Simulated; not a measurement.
C₂AlO (SMILES [C]#C[O][Al]) (doublet)

```yaml
atoms:
  - { symbol: C, position_ang: [0.0750, -1.5900, -0.0518] }
  - { symbol: C, position_ang: [0.4589, -2.7001, 0.5021] }
  - { symbol: Al, position_ang: [0.5830, -5.4606, 1.8399] }
  - { symbol: O, position_ang: [0.4922, -3.8454, 1.0559] }
```

Geometry: BLYP-D3(BJ)/def2-SVP.

Method: isolated molecule in a Gaussian basis; Kohn-Sham density functional theory, functional PBE0.

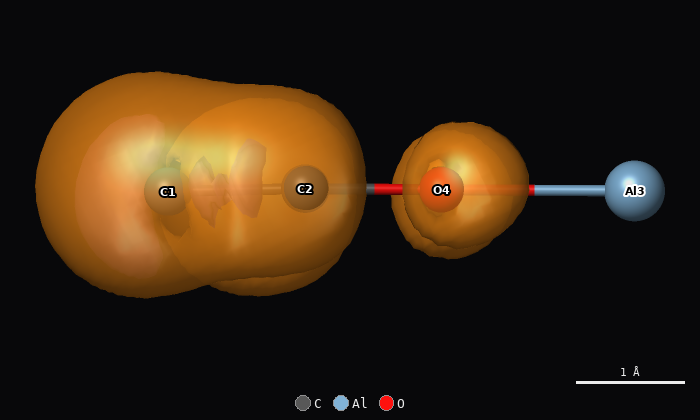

Figure 1. Isosurfaces of the spin density (α minus β) at +0.02 (orange) and −0.02 e/Å³ (purple), seen from one side.

Which atoms carry the spin?

Answer. The unpaired spin (1 electron) lies mostly on C1 (about 0.5), C2 (about 0.4) and O4 (about 0.1), in electrons by Hirshfeld's partition.

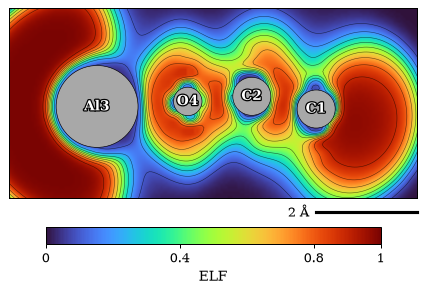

Figure 2. Electron localisation function on the molecular plane. Grey discs cover the atomic cores.

Describe what can be read from this map.

Answer.
- Atoms in the plane: C, Al and O.
- C–O (1.27 Å): the ELF peaks at about 0.85 between the atoms (a polar covalent bond).
- C–C (1.30 Å): the ELF peaks at about 0.90 between the atoms; a multiple bond.
- Al–O (1.80 Å): the ELF peaks at about 0.85 in the valence shell of O, 0.6 Å from its nucleus, and is about 0.35 at the midpoint.
- The ELF also peaks beside O4 and C1, away from the bonds: non-bonding electrons, paired or unpaired.

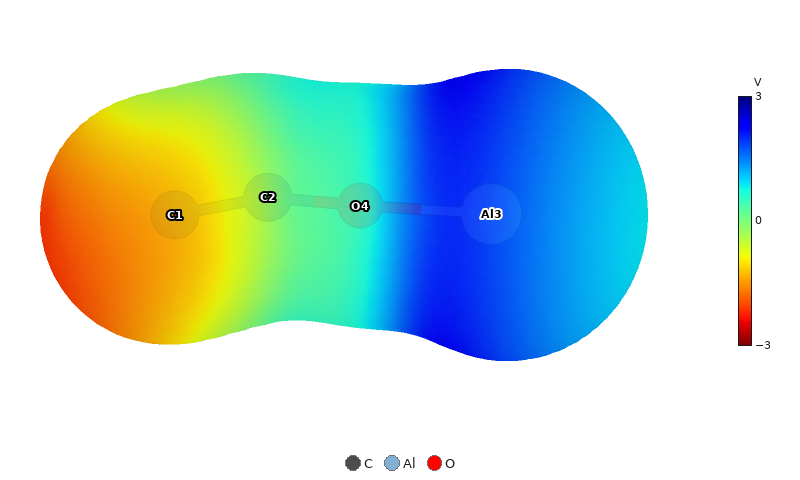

Figure 3. The molecular electrostatic potential painted on the density surface at 0.002 e/bohr³, seen across its widest extent; red is negative and blue positive.

Which sites attract a positive test charge, and which a negative one?

Answer. A positive charge is drawn to the negative regions and a negative charge to the positive ones. The most negative region (about −2.1 V) lies over C1, the most positive (about +2.3 V) over Al3.

Run time: the run behind this (4 atoms in its input) took 43 s of wall time on one thread of Arm Neoverse V1. Command: `dft run input.yaml --threads 1 --pin off --max-ram 2610MiB --events-out events.jsonl --progress --plain --runs-dir runs`. The host was shared, and the program was a development build.
